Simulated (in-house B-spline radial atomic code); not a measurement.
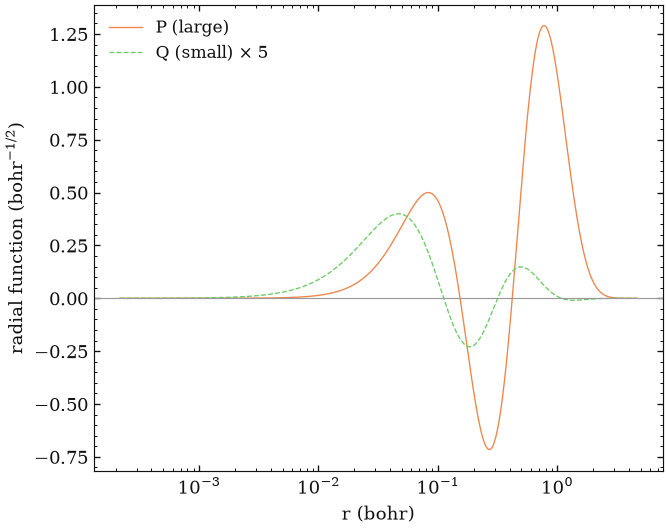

System: the uranium ion U¹²⁺, configuration [Xe] 4f14 5d10 6s2. Level of theory: Dirac-Hartree-Fock, average of configuration, Fermi nucleus, basis-set limit. Computed with an in-house B-spline radial code.

The plot shows the large and small radial components of one occupied spinor.

Which spinor (n, l, j) is it?

It is 5d3/2. The spinor has κ = 2: the large component has l = 2 and 2 radial nodes (r = 0.153 and 0.419 bohr), the small one has l = 1. The small component carries 0.077 % of the norm; ⟨r⟩ = 0.838 bohr and the eigenvalue is −293.0 eV. The nodes of P give n − l − 1 and its extent picks the shell; Q has as many nodes as P for κ < 0 and one more for κ > 0.

Run time: a run of the calculation behind this took 1.4 s of wall time on one thread (processor not recorded).
